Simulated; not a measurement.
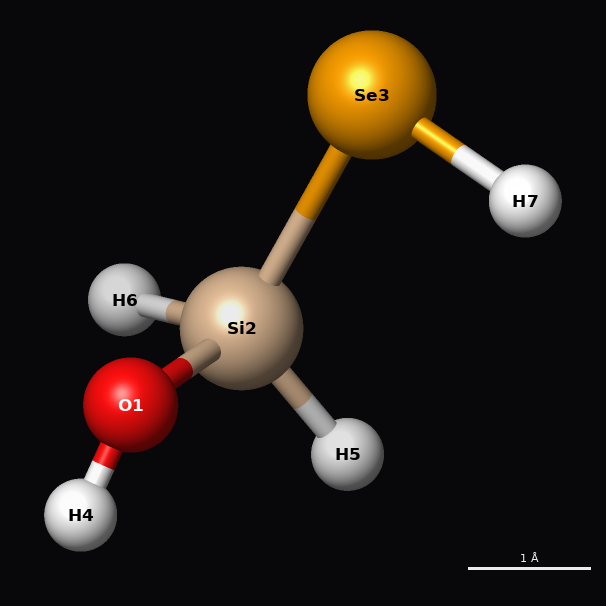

(Drawn from a calculation with the program.)

Atoms carry their numbers in the input. Geometry: atoms displaced at random (about 0.13 Å) from a stationary point of GFN2-xTB.

What are the angles Si2–O1–H4, O1–Si2–Se3, O1–Si2–H5, O1–Si2–H6, Se3–Si2–H5, Se3–Si2–H6, H5–Si2–H6, Si2–Se3–H7?

```json
{"angle": "Si2–O1–H4", "degrees": "120.3"}
{"angle": "O1–Si2–Se3", "degrees": "104.1"}
{"angle": "O1–Si2–H5", "degrees": "109.2"}
{"angle": "O1–Si2–H6", "degrees": "110.5"}
{"angle": "Se3–Si2–H5", "degrees": "115.7"}
{"angle": "Se3–Si2–H6", "degrees": "115.7"}
{"angle": "H5–Si2–H6", "degrees": "101.6"}
{"angle": "Si2–Se3–H7", "degrees": "93.8"}
```

Cost: the CCSD(T)/def2-TZVPP run behind this (7 atoms in its input) needed 3 min of wall time on 4 threads (processor not recorded). The program was a development build.
